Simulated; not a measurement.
# Which site? a vacancy of O in glassy 77ZrO2-23SiO2 (mol %) (90 atoms), part 2 of 3

Aim: make a vacancy of O at several sites of glassy 77ZrO2-23SiO2 (mol %) (90 atoms), relax each, and compare their energies.

Kohn-Sham DFT, PBE, PAW (set soft_2), plane waves.

The cell: 23 Zr, 7 Si and 60 O. The quench rate of 50 K/ps is many orders above laboratory rates. The network of bonds at the start is that of the classical potential that made the cell. The Brillouin zone is sampled at Γ only, in a cell whose shortest periodic width is 11 Å.

So far. Step 2 (Single point at the start): The r.m.s. force at the start is 0.76 eV/Å. Step 3 (Relaxation): The relaxation converged after 9 steps, 3.45 eV below its start, with a largest force component of 0.044 eV/Å.

## (5) Vacancy of O, site O83

The site has 2 bonded neighbours (Si2) at 1.61 Å on average, by cutoffs that count no bonds between two metal atoms or like ions. The change is made in the relaxed cell and the atoms are relaxed again, with spin allowed.

input.yaml

```yaml
crystal:
  lattice:
    - [10.55091, 0.0, 0.0]
    - [0.0, 10.55091, 0.0]
    - [0.0, 0.0, 10.55091]
  atoms:
    [... atom lines 1 to 79 left out ...]
    - { symbol: O, position: [0.67323, 0.27986, 0.18684] }
    - { symbol: O, position: [0.05388, 0.81014, 0.53257] }
    - { symbol: O, position: [0.81361, 0.66327, 0.46145] }
    - { symbol: O, position: [0.44928, 0.8488, 0.33435] }
    - { symbol: O, position: [0.27846, 0.7717, 0.85294] }
    - { symbol: O, position: [0.91986, 0.36614, 0.91133] }
    - { symbol: O, position: [0.23325, 0.94907, 0.49401] }
    [... atom lines 87 to 89 left out ...]
magnetization:
  spin_polarized: true
kpoints:
  mp_grid: { grid: [1, 1, 1] }
hamiltonian:
  xc: pbe
scf:
  occupations: { method: fermi_dirac, width: 0.025 }
  lower_state_search: "off"
output:
  forces: true
  eigenvalues: true
relax:
  f_tol: 0.05
  max_steps: 90
```

Command:

```sh
$ dft run input.yaml --threads 4 --pin off --max-ram 8192MiB --backend cpu --events-out ev --progress --plain --runs-dir out
```

Numbers of over 12 decimals in the logs are rounded to 6 here.

The log of the run:

```text
[...]
Crystal: 89 atoms, lattice volume = 1174.545 Å³
Basis set: ecut = 420 eV, 22983 PW (Γ), exchange–correlation on 144×144×144 points (8 copies of the dense FFT grid, shifted against one another)
Bands: 419, of which v1, the nominal top of the filled ones, is band 329 counted from 1 (328 counted from 0)
Symmetry: 1 space group operations
[...]
k-points: 1
[...]
Starting moments: Σ|m| = 1.2 μB on 2 of 89 sites
[...]
SCF iter   1: F=—  HF=-134314.161763 eV  |F-HF|=—  |Δ(HF+E_count)|=         —  Δρ=3.48e-2 (↑3.48e-2 ↓3.41e-2)  dr2=1.41e2  dr2_m=6.45e-2  M=0.003 μB ∫|m|=0.249 μB  β_m=0.30  ethr=3.10e-3  ⟨swp⟩=6.0  Hψ=3050  notcnv=0  defer=114
[...]
spin=Collinear: Resta preconditioning applied to the charge; magnetization (m = ρ↑ − ρ↓) channel mixes plain (no charge-response kernel on spin).
SCF iter   2: F=—  HF=-134297.419611 eV  |F-HF|=—  |Δ(HF+E_count)|=    1.67e1  Δρ=2.27e-2 (↑2.27e-2 ↓2.26e-2)  dr2=4.45e1  dr2_m=3.22e-2  M=0.000 μB ∫|m|=0.197 μB  β_m=0.30  ethr=3.10e-3  ⟨swp⟩=2.0  Hψ=1356  notcnv=0  defer=144
[...]
SCF iter   7: F=—  HF=-134286.880083 eV  |F-HF|=—  |Δ(HF+E_count)|=   3.47e-2  Δρ=8.67e-4 (↑8.67e-4 ↓8.56e-4)  dr2=2.54e-2  dr2_m=1.35e-3  M=0.000 μB ∫|m|=0.055 μB  β_m=0.30  ethr=9.10e-6  ⟨swp⟩=5.0  Hψ=1413  notcnv=0  defer=164
[...]
spin-set hold released at iteration 7 (site moments contracting): the magnetisation degrees of freedom join the quasi-Newton model from the next iteration; the mixer history was flushed
SCF iter   8: F=—  HF=-134286.889350 eV  |F-HF|=—  |Δ(HF+E_count)|=   9.27e-3  Δρ=6.49e-4 (↑6.49e-4 ↓6.48e-4)  dr2=1.63e-2  dr2_m=7.56e-4  M=0.000 μB ∫|m|=0.043 μB  β_m=0.65  ethr=3.85e-6  ⟨swp⟩=1.0  Hψ=838  notcnv=0  defer=164
[...]
SCF iter  13: F=-134286.912703 eV  HF=-134286.912702 eV  |F-HF|=9.48e-7  |Δ(HF+E_count)|=   1.93e-6  Δρ=6.98e-6 (↑6.98e-6 ↓5.96e-6)  dr2=2.07e-6  dr2_m=1.08e-7  M=0.000 μB ∫|m|=0.000 μB  ethr=3.31e-9  ⟨swp⟩=2.0  Hψ=2448  notcnv=0
WARN: the starting moments were not kept: the SCF closed with an absolute magnetisation of 4.7e-4 μB, where they sum to 1.2 μB in size (2 sites). That is at most 0.1 of that sum. Measured as dr2_m measures the in/out step, that magnetisation stands 2.1e-8 eV from none, [...]
SCF 1 converged in 13 iterations: F = -134286.912703 eV  dr2 = 2.07e-6
[...]
relax step   1: F+E_penalty+E_count = -134286.91270255 eV  Δ(F+E_penalty+E_count) = +0.000e0 eV  max|allowed force component| = 2.633e0 eV/Å  Δτ_max = 0.0000 Å  (13 SCF iters, dr2 threshold 6.25e-5 eV, accepted)
[... from here on, the SCF cycles and remarks between the steps are left out ...]
relax step   2: F+E_penalty+E_count = -134287.73409636 eV  Δ(F+E_penalty+E_count) = -8.214e-1 eV  max|allowed force component| = 1.428e0 eV/Å  Δτ_max = 0.1945 Å  (6 SCF iters, dr2 threshold 1.00e-4 eV, accepted)
relax step   3: F+E_penalty+E_count = -134288.05647726 eV  Δ(F+E_penalty+E_count) = -3.224e-1 eV  max|allowed force component| = 7.489e-1 eV/Å  Δτ_max = 0.1991 Å  (6 SCF iters, dr2 threshold 1.00e-4 eV, accepted)
relax step   4: F+E_penalty+E_count = -134288.12326840 eV  Δ(F+E_penalty+E_count) = -6.679e-2 eV  max|allowed force component| = 2.174e-1 eV/Å  Δτ_max = 0.0698 Å  (5 SCF iters, dr2 threshold 1.00e-4 eV, accepted)
relax step   5: F+E_penalty+E_count = -134287.98918736 eV  Δ(F+E_penalty+E_count) = +1.341e-1 eV  max|allowed force component| = 4.347e-1 eV/Å  Δτ_max = 0.2000 Å  (9 SCF iters, dr2 threshold 3.98e-6 eV, rejected (line search))
relax step   6: F+E_penalty+E_count = -134288.13887283 eV  Δ(F+E_penalty+E_count) = -1.560e-2 eV  max|allowed force component| = 2.801e-1 eV/Å  Δτ_max = 0.0656 Å  (10 SCF iters, accepted)
relax step   7: F+E_penalty+E_count = -134288.14798856 eV  Δ(F+E_penalty+E_count) = -9.116e-3 eV  max|allowed force component| = 2.167e-1 eV/Å  Δτ_max = 0.0227 Å  (6 SCF iters, dr2 threshold 6.61e-6 eV, accepted)
relax step   8: F+E_penalty+E_count = -134288.15451013 eV  Δ(F+E_penalty+E_count) = -6.522e-3 eV  max|allowed force component| = 9.021e-2 eV/Å  Δτ_max = 0.0410 Å  (6 SCF iters, dr2 threshold 2.81e-5 eV, accepted)
relax step   9: F+E_penalty+E_count = -134288.15666628 eV  Δ(F+E_penalty+E_count) = -2.156e-3 eV  max|allowed force component| = 3.349e-2 eV/Å  Δτ_max = 0.0095 Å  (7 SCF iters, accepted)
SCF converged after 7 iterations
Magnetization: 0.0000 μB (329.0000 up, 329.0000 down)
Absolute magnetization: 0.0000 μB (∫|ρ↑−ρ↓|, with the PAW one-centre terms)
[...]
Per-site moments (μB) at R_I (Å): [(-8.212227554702679e-9, 0.819693), (1.552654916247513e-8, 0.800844), (-6.694584423269362e-9, 0.811089), (-8.159209682793893e-9, 0.846183), (-1.0236083457155889e-9, 0.821081), [...]
Free energy (F): -134288.156666 eV
[...]
Internal energy: -134288.156666 eV  (E = F + TS)
E sigma→0 (E₀):  -134288.156666 eV
Fermi energy:    9.331722 eV
[...]
--- Forces (eV/Å), atoms counted from 1 ---
  atom   1  Zr    -0.00000825    -0.01122503    -0.01791043
  atom   2  Zr     0.00036677    -0.01022122     0.00637245
  atom   3  Zr    -0.00610199    -0.01109571     0.00713811
  atom   4  Zr    -0.00462677     0.00864139    -0.00682142
  atom   5  Zr     0.01158293    -0.01218204     0.00648462
  atom   6  Zr    -0.00261297    -0.00911425    -0.00014176
  atom   7  Zr     0.00155201    -0.00041061     0.01060116
  atom   8  Zr    -0.00134995    -0.01332228     0.01337313
  atom   9  Zr     0.00654550    -0.00399922     0.00523267
  atom  10  Zr     0.01689016    -0.01181756     0.00363767
  atom  11  Zr    -0.00947002     0.00791499     0.00981463
  atom  12  Zr    -0.03348612     0.00267448    -0.00844217
  atom  13  Zr     0.00082988     0.00555884     0.00131056
  atom  14  Zr     0.00495479    -0.00052728    -0.01800379
[...]
atom  88  O      0.00726589     0.00502697    -0.00376252
  atom  89  O     -0.00064522    -0.00074224    -0.00245408
  max |Σ_I F_I| component: 9.03e-5 eV/Å
--- Band table (eV) ---
[...]
--- Relaxed structure (9 steps of the walk, 8 accepted, 0 SCFs on fresh bases) ---
  F+E_penalty+E_count = -134288.15666628 eV   max|allowed force component| = 3.349e-2 eV/Å
  atoms:
    - { symbol: Zr, position: [0.124527, 0.674379, 0.194108] }
    - { symbol: Zr, position: [0.965391, 0.203159, 0.321747] }
    - { symbol: Zr, position: [0.276521, 0.512394, 0.495107] }
    - { symbol: Zr, position: [0.427935, 0.666664, 0.275961] }
[...]
- { symbol: O, position: [0.090307, 0.999076, 0.767743] }
```

Elapsed: 3.9 min, on 4 threads of Arm Neoverse V2, shared host; peak memory 2.7 GiB; 15 min of CPU time.

The program notes that starting moments were not kept.

The relaxation converged after 9 steps, 1.24 eV below its start, with a largest force component of 0.033 eV/Å.

The surroundings of the place of the removed atom, after relaxation: 10 atoms, nearest first, with positions taken from that point. Atoms keep their numbers of the cell before the removal, where the removed atom was number 83.

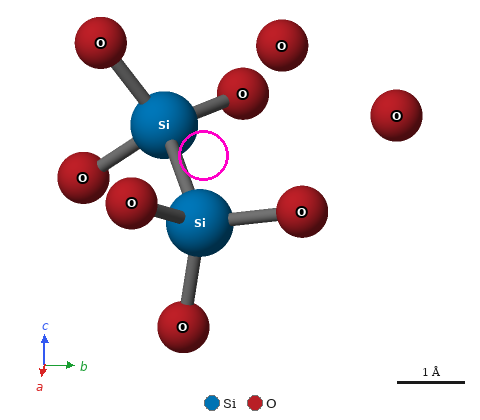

The atoms of the table, within 3.5 Å (arrows a, b, c point along x, y, z); some may hide others. A ring marks the centre wherever it is empty.

```csv
atom,x,y,z,distance (Å),bonds
Si24,-1.03,-0.66,0.13,1.22,4
Si28,1.19,0.04,-0.68,1.37,4
O59,-2.21,0.45,0.30,2.28,2
O60,1.62,1.59,-0.29,2.28,3
O41,-0.82,-1.64,1.44,2.33,3
O44,-1.55,-1.87,-0.93,2.60,3
O74,2.44,-0.94,-0.02,2.61,3
O80,1.24,-0.16,-2.31,2.63,2
O39,-1.00,2.83,0.46,3.04,3
O62,2.11,1.23,2.47,3.47,3
```

The column of bonds counts only the pairs O-Zr within 2.93 Å, O-Si within 2.08 Å, Si-Si within 2.51 Å; other neighbours, such as metal atoms beside each other in a compound, aren't counted, and periodic images can show an atom twice.

The largest move is 0.43 Å, by Si24.

## (6) Vacancy of O, site O35

The site has 4 bonded neighbours (Zr4) at 2.26 Å on average. 

input.yaml, the sections that differ from step 5:

```yaml
crystal:
  lattice:
    - [10.55091, 0.0, 0.0]
    - [0.0, 10.55091, 0.0]
    - [0.0, 0.0, 10.55091]
  atoms:
    [... atom lines 1 to 31 left out ...]
    - { symbol: O, position: [0.98124, 0.03338, 0.44137] }
    - { symbol: O, position: [0.01855, 0.32032, 0.45442] }
    - { symbol: O, position: [0.79305, 0.15872, 0.9626] }
    - { symbol: O, position: [0.86386, 0.16791, 0.67467] }
    - { symbol: O, position: [0.30806, 0.71165, 0.1243] }
    - { symbol: O, position: [0.51781, 0.73808, 0.85691] }
    - { symbol: O, position: [0.44843, 0.55189, 0.44916] }
    [... atom lines 39 to 89 left out ...]
# magnetization, kpoints, hamiltonian, scf, output, relax: as in step 5
```

The log of the run:

```text
[...]
Crystal: 89 atoms, lattice volume = 1174.545 Å³
Basis set: ecut = 420 eV, 22983 PW (Γ), exchange–correlation on 144×144×144 points (8 copies of the dense FFT grid, shifted against one another)
Bands: 420, of which v1, the nominal top of the filled ones, is band 329 counted from 1 (328 counted from 0)
Symmetry: 1 space group operations
[...]
k-points: 1
[...]
Starting moments: Σ|m| = 2.4 μB on 4 of 89 sites
[...]
SCF iter   1: F=—  HF=-134317.718383 eV  |F-HF|=—  |Δ(HF+E_count)|=         —  Δρ=4.10e-2 (↑3.94e-2 ↓4.10e-2)  dr2=2.38e2  dr2_m=5.31e-1  M=0.929 μB ∫|m|=1.283 μB  β_m=0.30  ethr=3.10e-3  ⟨swp⟩=6.0  Hψ=3077  notcnv=0  defer=125
[...]
SCF iter   3: F=—  HF=-134291.722118 eV  |F-HF|=—  |Δ(HF+E_count)|=    8.18e0  Δρ=1.70e-2 (↑1.66e-2 ↓1.70e-2)  dr2=2.27e1  dr2_m=1.94e-1  M=0.000 μB ∫|m|=0.278 μB  β_m=0.30  ethr=3.10e-3  ⟨swp⟩=2.0  Hψ=1450  notcnv=0  defer=170
[...]
SCF iter   7: F=—  HF=-134286.808889 eV  |F-HF|=—  |Δ(HF+E_count)|=   6.87e-2  Δρ=1.52e-3 (↑1.52e-3 ↓1.49e-3)  dr2=3.51e-2  dr2_m=1.59e-2  M=0.000 μB ∫|m|=0.100 μB  β_m=0.30  ethr=3.26e-5  ⟨swp⟩=3.0  Hψ=1177  notcnv=0  defer=172
[...]
SCF iter   9: F=—  HF=-134286.844640 eV  |F-HF|=—  |Δ(HF+E_count)|=   2.27e-2  Δρ=2.47e-4 (↑2.47e-4 ↓2.44e-4)  dr2=3.43e-3  dr2_m=1.43e-4  M=0.000 μB ∫|m|=0.020 μB  β_m=0.68  ethr=2.98e-6  ⟨swp⟩=2.0  Hψ=1232  notcnv=0  defer=172
[...]
SCF iter  13: F=-134286.848119 eV  HF=-134286.848120 eV  |F-HF|=7.32e-7  |Δ(HF+E_count)|=   6.39e-6  Δρ=1.24e-5 (↑1.05e-5 ↓1.24e-5)  dr2=5.08e-6  dr2_m=4.22e-7  M=0.000 μB ∫|m|=0.001 μB  β_m=0.80  ethr=4.78e-9  ⟨swp⟩=3.0  Hψ=2612  notcnv=0
SCF iter  14: F=-134286.848121 eV  HF=-134286.848122 eV  |F-HF|=9.10e-7  |Δ(HF+E_count)|=   1.81e-6  Δρ=7.05e-6 (↑7.05e-6 ↓6.39e-6)  dr2=1.83e-6  dr2_m=3.91e-8  M=0.000 μB ∫|m|=0.000 μB  ethr=7.72e-10  ⟨swp⟩=2.0  Hψ=2456  notcnv=0
[...]
SCF 1 converged in 14 iterations: F = -134286.848121 eV  dr2 = 1.83e-6
[...]
relax step   1: F+E_penalty+E_count = -134286.84812076 eV  Δ(F+E_penalty+E_count) = +0.000e0 eV  max|allowed force component| = 6.720e-1 eV/Å  Δτ_max = 0.0000 Å  (14 SCF iters, dr2 threshold 6.25e-5 eV, accepted)
[... from here on, the SCF cycles and remarks between the steps are left out ...]
relax step   2: F+E_penalty+E_count = -134286.92363380 eV  Δ(F+E_penalty+E_count) = -7.551e-2 eV  max|allowed force component| = 5.612e-1 eV/Å  Δτ_max = 0.1380 Å  (7 SCF iters, dr2 threshold 2.82e-5 eV, accepted)
relax step   3: F+E_penalty+E_count = -134286.96085559 eV  Δ(F+E_penalty+E_count) = -3.722e-2 eV  max|allowed force component| = 1.871e-1 eV/Å  Δτ_max = 0.0286 Å  (5 SCF iters, dr2 threshold 1.97e-5 eV, accepted)
relax step   4: F+E_penalty+E_count = -134286.93323109 eV  Δ(F+E_penalty+E_count) = +2.762e-2 eV  max|allowed force component| = 3.572e-1 eV/Å  Δτ_max = 0.2000 Å  (9 SCF iters, dr2 threshold 3.89e-6 eV, rejected (line search))
relax step   5: F+E_penalty+E_count = -134286.99145841 eV  Δ(F+E_penalty+E_count) = -3.060e-2 eV  max|allowed force component| = 7.720e-2 eV/Å  Δτ_max = 0.0976 Å  (10 SCF iters, accepted)
relax step   6: F+E_penalty+E_count = -134287.00542453 eV  Δ(F+E_penalty+E_count) = -1.397e-2 eV  max|allowed force component| = 1.491e-1 eV/Å  Δτ_max = 0.1000 Å  (9 SCF iters, accepted)
relax step   7: F+E_penalty+E_count = -134287.02772318 eV  Δ(F+E_penalty+E_count) = -2.230e-2 eV  max|allowed force component| = 1.043e-1 eV/Å  Δτ_max = 0.1483 Å  (8 SCF iters, dr2 threshold 3.79e-6 eV, accepted)
relax step   8: F+E_penalty+E_count = -134287.05967284 eV  Δ(F+E_penalty+E_count) = -3.195e-2 eV  max|allowed force component| = 1.679e-1 eV/Å  Δτ_max = 0.1928 Å  (8 SCF iters, dr2 threshold 5.33e-6 eV, accepted)
relax step   9: F+E_penalty+E_count = -134287.01698564 eV  Δ(F+E_penalty+E_count) = +4.269e-2 eV  max|allowed force component| = 5.352e-1 eV/Å  Δτ_max = 0.1950 Å  (8 SCF iters, dr2 threshold 1.38e-5 eV, rejected (line search))
relax step  10: F+E_penalty+E_count = -134287.07844996 eV  Δ(F+E_penalty+E_count) = -1.878e-2 eV  max|allowed force component| = 1.337e-1 eV/Å  Δτ_max = 0.0975 Å  (10 SCF iters, accepted)
relax step  11: F+E_penalty+E_count = -134287.07950251 eV  Δ(F+E_penalty+E_count) = -1.053e-3 eV  max|allowed force component| = 1.918e-1 eV/Å  Δτ_max = 0.0385 Å  (7 SCF iters, dr2 threshold 1.13e-5 eV, accepted)
relax step  12: F+E_penalty+E_count = -134287.08652344 eV  Δ(F+E_penalty+E_count) = -7.021e-3 eV  max|allowed force component| = 8.359e-2 eV/Å  Δτ_max = 0.0176 Å  (5 SCF iters, dr2 threshold 2.33e-5 eV, accepted)
relax step  13: F+E_penalty+E_count = -134287.07852583 eV  Δ(F+E_penalty+E_count) = +7.998e-3 eV  max|allowed force component| = 2.255e-1 eV/Å  Δτ_max = 0.0484 Å  (9 SCF iters, rejected (line search))
relax step  14: F+E_penalty+E_count = -134287.08997163 eV  Δ(F+E_penalty+E_count) = -3.448e-3 eV  max|allowed force component| = 5.831e-2 eV/Å  Δτ_max = 0.0231 Å  (9 SCF iters, accepted)
relax step  15: F+E_penalty+E_count = -134287.08476320 eV  Δ(F+E_penalty+E_count) = +5.208e-3 eV  max|allowed force component| = 1.443e-1 eV/Å  Δτ_max = 0.1000 Å  (10 SCF iters, rejected (line search))
relax step  16: F+E_penalty+E_count = -134287.09346013 eV  Δ(F+E_penalty+E_count) = -3.489e-3 eV  max|allowed force component| = 5.725e-2 eV/Å  Δτ_max = 0.0488 Å  (9 SCF iters, accepted)
relax step  17: F+E_penalty+E_count = -134287.09604248 eV  Δ(F+E_penalty+E_count) = -2.582e-3 eV  max|allowed force component| = 6.841e-2 eV/Å  Δτ_max = 0.0405 Å  (9 SCF iters, accepted)
relax step  18: F+E_penalty+E_count = -134287.10555561 eV  Δ(F+E_penalty+E_count) = -9.513e-3 eV  max|allowed force component| = 7.786e-2 eV/Å  Δτ_max = 0.0729 Å  (7 SCF iters, dr2 threshold 4.51e-6 eV, accepted)
relax step  19: F+E_penalty+E_count = -134287.13618599 eV  Δ(F+E_penalty+E_count) = -3.063e-2 eV  max|allowed force component| = 1.731e-1 eV/Å  Δτ_max = 0.1123 Å  (8 SCF iters, dr2 threshold 6.06e-6 eV, accepted)
relax step  20: F+E_penalty+E_count = -134287.20088152 eV  Δ(F+E_penalty+E_count) = -6.470e-2 eV  max|allowed force component| = 3.173e-1 eV/Å  Δτ_max = 0.1654 Å  (7 SCF iters, dr2 threshold 3.00e-5 eV, accepted)
relax step  21: F+E_penalty+E_count = -134287.22448363 eV  Δ(F+E_penalty+E_count) = -2.360e-2 eV  max|allowed force component| = 5.835e-1 eV/Å  Δτ_max = 0.1939 Å  (7 SCF iters, dr2 threshold 1.00e-4 eV, accepted)
relax step  22: F+E_penalty+E_count = -134287.29380838 eV  Δ(F+E_penalty+E_count) = -6.932e-2 eV  max|allowed force component| = 3.378e-1 eV/Å  Δτ_max = 0.0952 Å  (6 SCF iters, dr2 threshold 1.00e-4 eV, accepted)
relax step  23: F+E_penalty+E_count = -134287.29773779 eV  Δ(F+E_penalty+E_count) = -3.929e-3 eV  max|allowed force component| = 5.002e-1 eV/Å  Δτ_max = 0.2000 Å  (7 SCF iters, dr2 threshold 3.82e-5 eV, accepted)
relax step  24: F+E_penalty+E_count = -134287.37437811 eV  Δ(F+E_penalty+E_count) = -7.664e-2 eV  max|allowed force component| = 2.193e-1 eV/Å  Δτ_max = 0.0920 Å  (5 SCF iters, dr2 threshold 8.39e-5 eV, accepted)
relax step  25: F+E_penalty+E_count = -134287.37464022 eV  Δ(F+E_penalty+E_count) = -2.621e-4 eV  max|allowed force component| = 4.716e-1 eV/Å  Δτ_max = 0.2000 Å  (8 SCF iters, dr2 threshold 9.25e-6 eV, accepted)
relax step  26: F+E_penalty+E_count = -134287.42934803 eV  Δ(F+E_penalty+E_count) = -5.471e-2 eV  max|allowed force component| = 1.766e-1 eV/Å  Δτ_max = 0.0514 Å  (6 SCF iters, dr2 threshold 4.28e-5 eV, accepted)
relax step  27: F+E_penalty+E_count = -134287.45348543 eV  Δ(F+E_penalty+E_count) = -2.414e-2 eV  max|allowed force component| = 2.114e-1 eV/Å  Δτ_max = 0.2000 Å  (9 SCF iters, dr2 threshold 4.37e-6 eV, accepted)
relax step  28: F+E_penalty+E_count = -134287.49330944 eV  Δ(F+E_penalty+E_count) = -3.982e-2 eV  max|allowed force component| = 1.612e-1 eV/Å  Δτ_max = 0.0645 Å  (7 SCF iters, dr2 threshold 6.27e-6 eV, accepted)
relax step  29: F+E_penalty+E_count = -134287.40898051 eV  Δ(F+E_penalty+E_count) = +8.433e-2 eV  max|allowed force component| = 8.146e-1 eV/Å  Δτ_max = 0.2000 Å  (7 SCF iters, dr2 threshold 1.51e-5 eV, rejected (line search))
relax step  30: F+E_penalty+E_count = -134287.51926634 eV  Δ(F+E_penalty+E_count) = -2.596e-2 eV  max|allowed force component| = 8.118e-2 eV/Å  Δτ_max = 0.1000 Å  (10 SCF iters, accepted)
relax step  31: F+E_penalty+E_count = -134287.52408580 eV  Δ(F+E_penalty+E_count) = -4.819e-3 eV  max|allowed force component| = 8.201e-2 eV/Å  Δτ_max = 0.0691 Å  (9 SCF iters, accepted)
relax step  32: F+E_penalty+E_count = -134287.52788826 eV  Δ(F+E_penalty+E_count) = -3.802e-3 eV  max|allowed force component| = 6.503e-2 eV/Å  Δτ_max = 0.0205 Å  (8 SCF iters, accepted)
relax step  33: F+E_penalty+E_count = -134287.52269280 eV  Δ(F+E_penalty+E_count) = +5.195e-3 eV  max|allowed force component| = 9.979e-2 eV/Å  Δτ_max = 0.0716 Å  (7 SCF iters, dr2 threshold 2.66e-6 eV, rejected (line search))
relax step  34: F+E_penalty+E_count = -134287.52998220 eV  Δ(F+E_penalty+E_count) = -2.094e-3 eV  max|allowed force component| = 2.490e-2 eV/Å  Δτ_max = 0.0269 Å  (9 SCF iters, accepted)
SCF converged after 9 iterations
Magnetization: 0.0000 μB (329.0000 up, 329.0000 down)
Absolute magnetization: 0.0000 μB (∫|ρ↑−ρ↓|, with the PAW one-centre terms)
[...]
Per-site moments (μB) at R_I (Å): [(3.81936755521798e-10, 0.820258), (-1.2912049391512725e-9, 0.800711), (-3.503645543867294e-10, 0.832638), (1.7391336731264139e-9, 0.855961), (-1.8329126998938124e-9, 0.814289), [...]
Free energy (F): -134287.529982 eV
[...]
Internal energy: -134287.529982 eV  (E = F + TS)
E sigma→0 (E₀):  -134287.529982 eV
Fermi energy:    10.303180 eV
[...]
Σ components = -134287.529982   (vs F -134287.529982, Δ=0.00e0)
--- Forces (eV/Å), atoms counted from 1 ---
  atom   1  Zr    -0.01070266    -0.00932946     0.00732152
  atom   2  Zr     0.00796197     0.00628380     0.00020431
  atom   3  Zr     0.00094436     0.00121428     0.00580243
  atom   4  Zr    -0.01439903     0.00345386     0.01210589
[...]
atom  89  O     -0.00506619    -0.00460347    -0.00862133
  max |Σ_I F_I| component: 1.13e-4 eV/Å
--- Band table (eV) ---
[...]
--- Relaxed structure (34 steps of the walk, 28 accepted, 0 SCFs on fresh bases) ---
  F+E_penalty+E_count = -134287.52998220 eV   max|allowed force component| = 2.490e-2 eV/Å
  atoms:
    - { symbol: Zr, position: [0.128601, 0.679112, 0.189008] }
    - { symbol: Zr, position: [0.968377, 0.197132, 0.321612] }
    - { symbol: Zr, position: [0.255650, 0.517051, 0.498923] }
    - { symbol: Zr, position: [0.429496, 0.662117, 0.282875] }
[...]
- { symbol: O, position: [0.071694, 0.984772, 0.753844] }
```

Elapsed: 15 min, on 4 threads; peak memory 2.7 GiB; 59 min of CPU time.

The relaxation converged after 34 steps, 0.682 eV below its start, with a largest force component of 0.025 eV/Å.

[end of part 2 of 3]

[Logs are printed without paths, hosts, clocks, repeated set-up lines and the standing remarks that a program may print on its own settings, such as how far it seeks lower states.]

[Hosts, paths, dates, database ids (printed as entryN), source tags and the programs' standing remarks are cut or masked in the printed files.]
